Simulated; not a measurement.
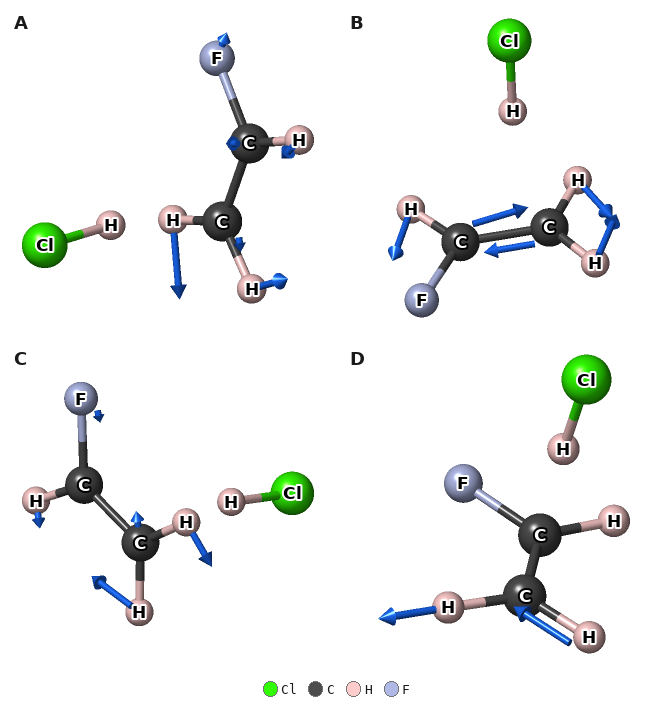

4 normal modes of one molecule or complex, as arrows. Harmonic vibrations computed with RKS PBE0-D4/def2-TZVP at a stationary point of the same level.

Match the panels to the wavenumbers 489 cm⁻¹, 953 cm⁻¹, 1719 cm⁻¹, 3284 cm⁻¹.

A: 489 cm⁻¹, angle bending
B: 1719 cm⁻¹
C: 953 cm⁻¹
D: 3284 cm⁻¹, out-of-phase stretching of 2 C–H bonds

The PBE0-D4/def2-TZVP vibrational analysis behind this (8 atoms in its input) took 83 s on 2 threads of Arm Neoverse V2. The host was shared with other jobs. The program was a development build.
